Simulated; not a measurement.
# A wrong correction and its price: H_i in BN

An H interstitial, placed in a void with 10 neighbours (H_i) in BN (F4̄3m), in a supercell of 128 atoms. The total energies were computed with r²SCAN. The same total energies are turned into formation energies twice: with the image charges screened by the host's static dielectric constant, and with no image correction.

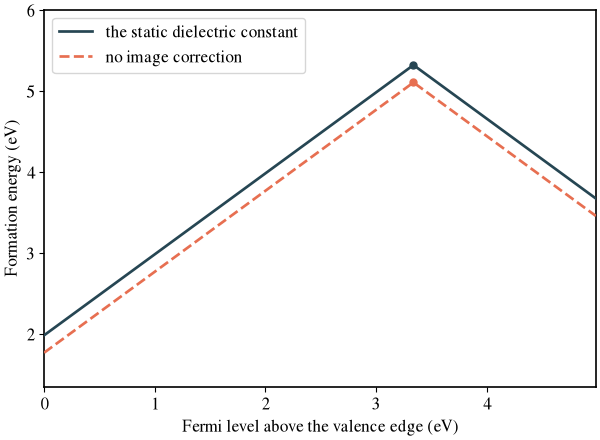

| charge state | static dielectric constant (eV) | no image correction (eV) | difference (eV) |
| --- | --- | --- | --- |
| +1 | 1.99 | 1.77 | −0.22 |
| 0 | 5.47 | 5.47 | 0.00 |
| −1 | 8.66 | 8.45 | −0.22 |

A very large dielectric constant was given, which removes the image correction; the state −1 shifts down by 0.22 eV, while the neutral one stays. ε(+1/−1) moves from 3.34 to 3.34 eV above the valence edge. Energies are for the Fermi level at the valence edge, with pure elements as references.

Wall times in the study that this comes from, which may hold more runs than are used here, all on 8 threads of Arm Neoverse V2, shared host:

| run | level | formula | atoms | charge | k-mesh | cutoff | runs | wall time |
| --- | --- | --- | --- | --- | --- | --- | --- | --- |
| relaxation of atoms | r2SCAN | B64HN64 | 129 | -1 | 1×1×1 | 500 eV | 1 | 4.2 min |
| relaxation of atoms | r2SCAN, spin-polarised | B64HN64 | 129 | 0 | 1×1×1 | 500 eV | 1 | 3.4 min |
| relaxation of atoms | r2SCAN | B64HN64 | 129 | +1 | 1×1×1 | 500 eV | 1 | 3 min |
| relaxation of atoms | r2SCAN | BN | 2 in the unit cell | 0 | 1×1×1 | 500 eV | 1 | 45 s |
| SCF and bands | r2SCAN | BN | 2 | 0 | 13×13×13 | 500 eV | 2 | 1.7 to 1.8 s each |
| SCF, from a saved state | r2SCAN | B64HN64 | 129 | -1 | 2×2×2 | 500 eV | 1 | 99 s |
| SCF, from a saved state | r2SCAN, spin-polarised | B64HN64 | 129 | 0 | 2×2×2 | 500 eV | 2 | 4.1 to 4.2 min each |
| SCF and fields at the nuclei, from a saved state | r2SCAN, spin-polarised | B64HN64 | 129 | 0 | 2×2×2 | 500 eV | 1 | 3.9 min |
| SCF, from a saved state | r2SCAN | B64HN64 | 129 | +1 | 2×2×2 | 500 eV | 1 | 1.8 min |
| SCF | r2SCAN | BN | 128 | 0 | 2×2×2 | 500 eV | 1 | 51 s |
| place-levels (post-processing) | r2SCAN | B64HN64 | 129 | 0 | – | – | 1 | 0.56 s |
| place-levels (post-processing) (altered settings) | r2SCAN | B64HN64 | 129 | 0 | – | – | 1 | 0.59 s |

Each time is that of one step. Some steps read the files of earlier runs, which need not all be listed here.
